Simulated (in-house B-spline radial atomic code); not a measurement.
```
Z = 96
electrons = 93.0
configuration = [Rn] 5f7
hamiltonian = x2c
method = pbe,pbe
lmax = 9
wall_radius = 3
rms_radius = 5.815319278795736
spin_polarised = True
box_radius = 3
intervals = 61
```

Command:
```bash
python run_gw.py task.json out
```

All-electron spherical atom, scalar X2C, PBE start, no spin-orbit coupling, Breit or QED terms; computed with a B-spline radial code, inside a hard wall of radius 3 bohr. The quasi-particle equation is solved at full frequency; levels of low quasi-particle weight Z are left out.

Mean-field and G₀W₀ levels (solid occupied, dashed empty) for Cm IV (Cm³⁺):

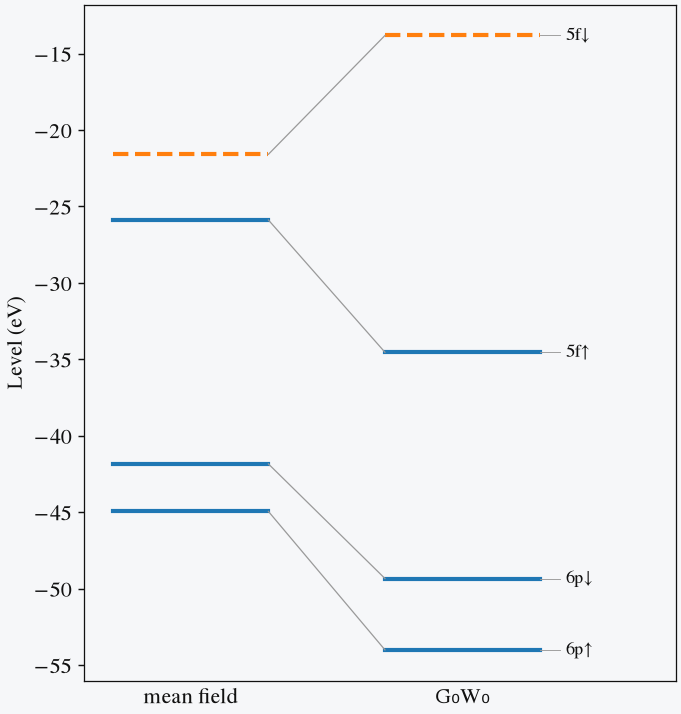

G₀W₀ moves the highest occupied level, 5f↑, from −25.89 to −34.54 eV (renormalisation factor Z = 0.94). The empty level 5f↓ goes from −21.59 to −13.82 eV.

| Level | Mean field (eV) | Σx − vxc (eV) | Σc (eV) | Z | G₀W₀ (eV) |
| --- | --- | --- | --- | --- | --- |
| 5f↓ | −21.59 | 13.84 | −6.07 | 0.94 | −13.82 |
| 5f↑ | −25.89 | −8.60 | −0.05 | 0.94 | −34.54 |
| 6p↓ | −41.85 | −6.01 | −1.48 | 0.94 | −49.34 |
| 6p↑ | −44.96 | −7.99 | −1.07 | 0.85 | −54.01 |

Note: relativistic terms absent here (spin-orbit coupling, Breit, QED) can be large for so heavy or highly charged an atom or ion.

Timing: the calculation behind this needed 15 s on one thread (processor not recorded).
